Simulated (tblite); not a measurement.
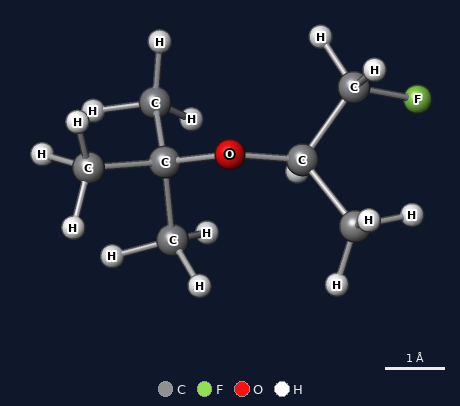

This is the input geometry for a relaxation of C7H15FO. Style: ball-and-stick. Shown at a tilt.

Theory: GFN2-xTB geometry optimisation, gas phase (tblite).

```xyz
24

C     1.9644   -1.5823    0.0826
C     1.2622   -0.2173    0.1178
C     2.3855    0.7761    0.3307
F     3.2489    0.6804   -0.7489
O     0.1738   -0.0900    0.8661
C    -1.0434    0.1943    0.3959
C    -1.1646    1.5300   -0.3552
C    -1.3205   -0.8423   -0.6735
C    -2.1943    0.0784    1.3390
H     2.3833   -1.8630    1.0575
H     1.3934   -2.3534   -0.4445
H     2.8522   -1.3878   -0.5724
H     0.9591   -0.0493   -0.9270
H     1.9555    1.8128    0.2756
H     2.9479    0.6889    1.2477
H    -0.8082    2.3861    0.2287
H    -0.7716    1.4418   -1.3824
H    -2.2678    1.6795   -0.4956
H    -0.9487   -1.8370   -0.4265
H    -0.8794   -0.5149   -1.6558
H    -2.4244   -0.8271   -0.8484
H    -2.6068   -0.9466    1.4372
H    -3.0270    0.6641    0.8467
H    -2.0811    0.5985    2.3045
```

Q: What does the optimiser find from here?

A: The energy falls by 35.2 kcal/mol in 97 geometry steps. The largest move after the best rigid fit is that of H22, 0.71 Å. By element the largest moves are H 0.71 Å, F 0.39 Å, C 0.27 Å, O 0.13 Å. Among the contacts that change: O5–C6 1.335 → 1.429 Å, C2–O5 1.327 → 1.414 Å, C6–C9 1.492 → 1.531 Å, C8–H20 1.125 → 1.088 Å. Among the angles between lasting bonds that change: O5–C6–C9 117.6° → 103.7°, C3–C2–O5 117.8° → 108.1°, C1–C2–O5 118.3° → 109.7°. Among other motions, groups turn about C6–C9 by about 20°. The run took 1.1 s on 1 thread of Arm Neoverse N1, with other jobs on the host.

History of the run:

```json
{"step": "0", "E − E(0), kcal/mol": "0.00"}
{"step": "1", "E − E(0), kcal/mol": "-16.57"}
{"step": "2", "E − E(0), kcal/mol": "-19.17"}
{"step": "3", "E − E(0), kcal/mol": "-21.38"}
{"step": "4", "E − E(0), kcal/mol": "-23.44"}
{"step": "5", "E − E(0), kcal/mol": "-25.04"}
{"step": "6", "E − E(0), kcal/mol": "-26.38"}
{"step": "7", "E − E(0), kcal/mol": "-27.64"}
{"step": "8", "E − E(0), kcal/mol": "-28.80"}
{"step": "9", "E − E(0), kcal/mol": "-29.82"}
{"step": "10", "E − E(0), kcal/mol": "-30.63"}
{"step": "15", "E − E(0), kcal/mol": "-33.29"}
{"step": "19", "E − E(0), kcal/mol": "-33.88"}
{"step": "24", "E − E(0), kcal/mol": "-34.38"}
{"step": "28", "E − E(0), kcal/mol": "-34.64"}
{"step": "33", "E − E(0), kcal/mol": "-34.88"}
{"step": "37", "E − E(0), kcal/mol": "-34.97"}
{"step": "42", "E − E(0), kcal/mol": "-35.03"}
{"step": "47", "E − E(0), kcal/mol": "-35.10"}
{"step": "51", "E − E(0), kcal/mol": "-35.13"}
{"step": "56", "E − E(0), kcal/mol": "-35.16"}
{"step": "60", "E − E(0), kcal/mol": "-35.17"}
{"step": "65", "E − E(0), kcal/mol": "-35.18"}
{"step": "70", "E − E(0), kcal/mol": "-35.19"}
{"step": "74", "E − E(0), kcal/mol": "-35.20"}
{"step": "79", "E − E(0), kcal/mol": "-35.20"}
{"step": "83", "E − E(0), kcal/mol": "-35.21"}
{"step": "88", "E − E(0), kcal/mol": "-35.21"}
{"step": "92", "E − E(0), kcal/mol": "-35.21"}
{"step": "97", "E − E(0), kcal/mol": "-35.22"}
```

Final geometry:

```xyz
24

C     1.9814   -1.5836    0.0423
C     1.3064   -0.2173   -0.0725
C     2.2693    0.8971    0.3635
F     3.3146    0.9949   -0.5225
O     0.1725   -0.1737    0.7713
C    -1.1031    0.1425    0.2092
C    -1.1268    1.5512   -0.3965
C    -1.5296   -0.8960   -0.8363
C    -2.0534    0.0842    1.4086
H     2.1776   -1.8026    1.0887
H     1.3339   -2.3578   -0.3600
H     2.9184   -1.5796   -0.5082
H     1.0379   -0.0353   -1.1200
H     1.7661    1.8684    0.3753
H     2.6928    0.6827    1.3484
H    -0.8262    2.2821    0.3508
H    -0.4576    1.6295   -1.2502
H    -2.1332    1.7883   -0.7302
H    -1.4570   -1.8947   -0.4126
H    -0.9039   -0.8490   -1.7245
H    -2.5585   -0.7167   -1.1357
H    -2.0302   -0.9096    1.8460
H    -3.0685    0.3176    1.1016
H    -1.7344    0.7974    2.1633
```

After the run, drawn alike:

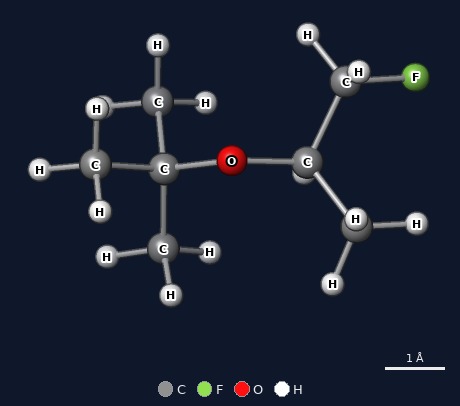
